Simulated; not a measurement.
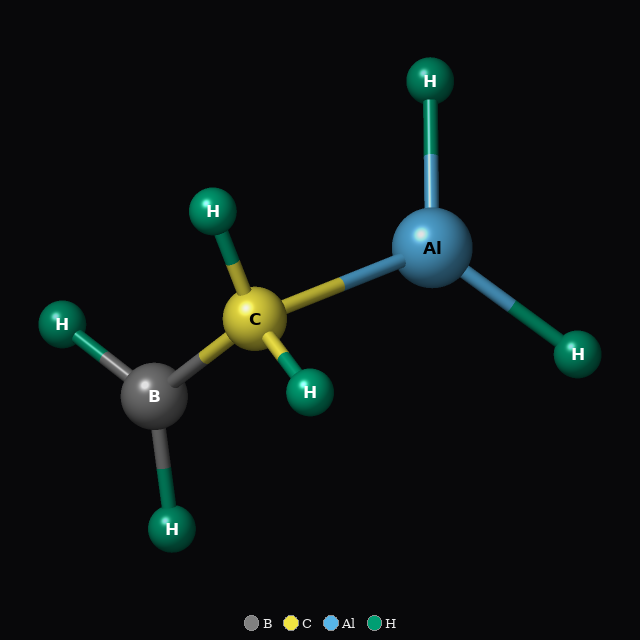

Computed geometry: PBE0-D4/def2-TZVP optimisation. No frequency run is at hand to confirm it as a minimum. Method: RKS PBE0-D4/def2-TZVPP.

**What is the LUMO energy (Kohn–Sham orbital)?**

−2.05 eV.

**Give the dispersion correction at this level.**

−10.9 kJ/mol.

**What is the HOMO energy (Kohn–Sham orbital)?**

−8.32 eV.

Time and hardware: the PBE0-D4/def2-TZVPP run behind this (9 atoms in its input) took 2.4 s on 2 threads of Arm Neoverse V1. The host was shared, so the time is rough. The program was a development build.
